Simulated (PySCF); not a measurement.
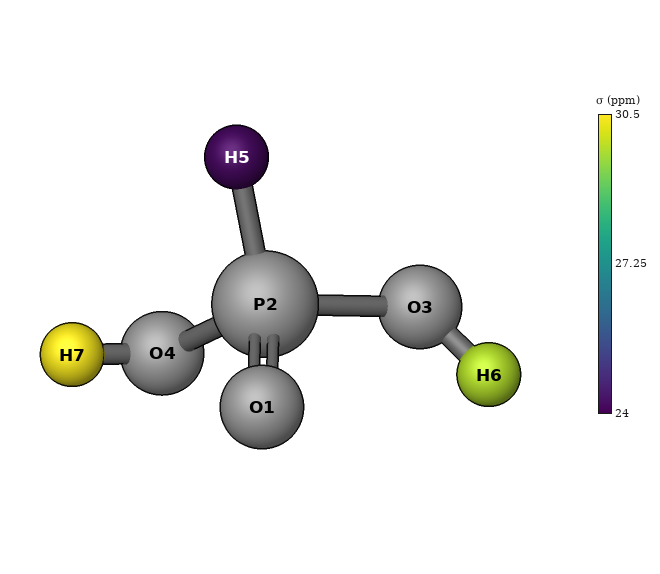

Atoms are coloured by their isotropic NMR shieldings (H only, the others grey). Geometry: a frame of a GFN2-xTB molecular-dynamics simulation, not a minimum. Level of theory: GIAO PBE0/pcSseg-1 NMR shielding, non-relativistic, gas phase (PySCF 2.14.0).

List the isotropic NMR shieldings of the H atoms.

| atom | σ (ppm) |
| --- | --- |
| H5 | 24.19 |
| H6 | 29.74 |
| H7 | 30.41 |

Run time: the PBE0/pcSseg-1 NMR shielding run behind this (7 atoms in its input) took 9.1 s of wall time on one thread (processor not recorded).
